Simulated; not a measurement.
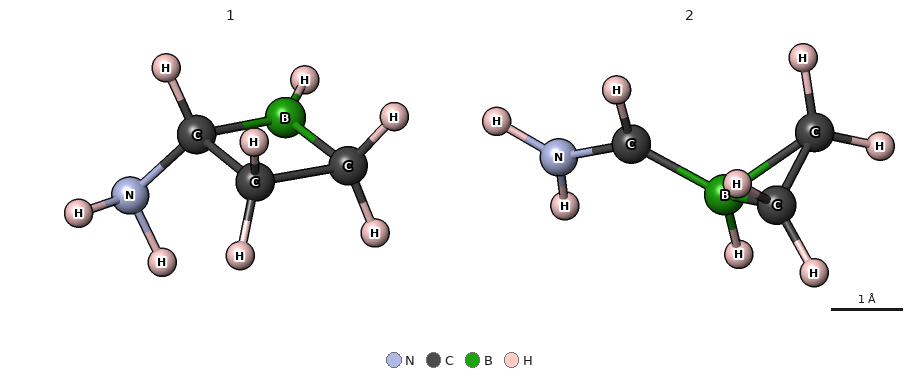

Two geometries of C₃H₈BN (coarse preliminary run), drawn at one scale. One is the start of a relaxation, the other its converged end. A ball-and-stick model, seen from a free direction.

The calculation used RKS PBE-D4/def2-SVP. Set-up: force threshold 0.03 eV/Å; at most 200 steps.

**Which one is relaxed?**

Structure 2 is the relaxed one. The start comes from a force field. The energy falls by 149.0 kJ/mol in 34 accepted moves (39 points after the start). Largest force component: 2.7 eV/Å at the start, 0.026 eV/Å at the end. The line search rejected the trial steps at points 7, 15, 25, 31, 35 of the run, counted from 0. The atom that moves furthest after the best rigid fit is an H atom (2.68 Å). Largest moves by element: H 2.68 Å, B 1.36 Å, C 0.97 Å, N 0.81 Å. Near-neighbour distances that change, for instance: C–C 1.527 → 2.663 Å, B–C 2.278 → 1.666 Å, C–C 1.560 → 1.463 Å, B–C 1.598 → 1.507 Å. Bonds break: C–C (1.53 → 2.66 Å). Bond angles that change, for instance: C–B–C 85.2° → 114.2°, B–C–C 89.5° → 64.0°, C–B–H 139.6° → 119.6°. Among other motions, torsion angles change about B–C by about 90°. The run took 46 s on 4 threads of Arm Neoverse V1, with other jobs on the host.
